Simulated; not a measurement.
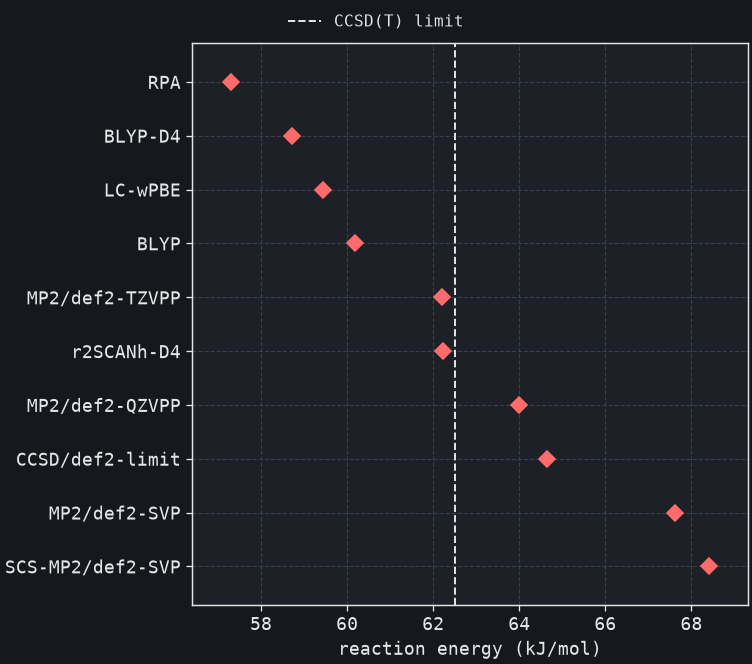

Electronic reaction energy of InGeH₄F ([F][InH][GeH3]) + CH₆FNSi (N[SiH2]CF) → CH₃F₂In (F[CH2][InH][F]) + GeSiNH₇ (N[SiH2][GeH3]) (SMILES in brackets) at several levels (functionals in def2-TZVPP unless a basis is named), isolated molecules at PBE0-D4 triple-zeta geometries, minima by their frequencies, no zero-point or thermal terms. The line is frozen-core CCSD(T) at the basis limit (MP2 extrapolated from triple and quadruple zeta, plus CCSD(T) less MP2 in a smaller set). RPA holds a correlation term that converges slowly with the basis, so part of the distance to the limit is basis error. No dispersion term is added to LC-wPBE and BLYP. The distance of MP2/def2-TZVPP, MP2/def2-QZVPP, MP2/def2-SVP and SCS-MP2/def2-SVP to the limit includes basis error. Core potentials past Kr.

Which level comes closest to the line (CCSD(T) limit), and which misses most?

Closest r2SCANh-D4 (62.2 kJ/mol) and MP2/def2-TZVPP (62.2 kJ/mol), against 62.5 kJ/mol; farthest SCS-MP2/def2-SVP (68.4 kJ/mol).

What do zero-point energy and temperature add?

Zero-point change −1.7 kJ/mol; at 298.15 K and 1 bar the CCSD(T) limit plus thermal terms gives an enthalpy of reaction of 60.9 and a free energy of 63.5 kJ/mol (harmonic PBE0-D4 modes, ideal gas).

Note: no scalar relativity up to krypton; outer-core shells are correlated without core-valence functions, which makes the correlated values less sure; spin-orbit coupling is left out, and with In it can shift these values; one conformer of each flexible molecule.
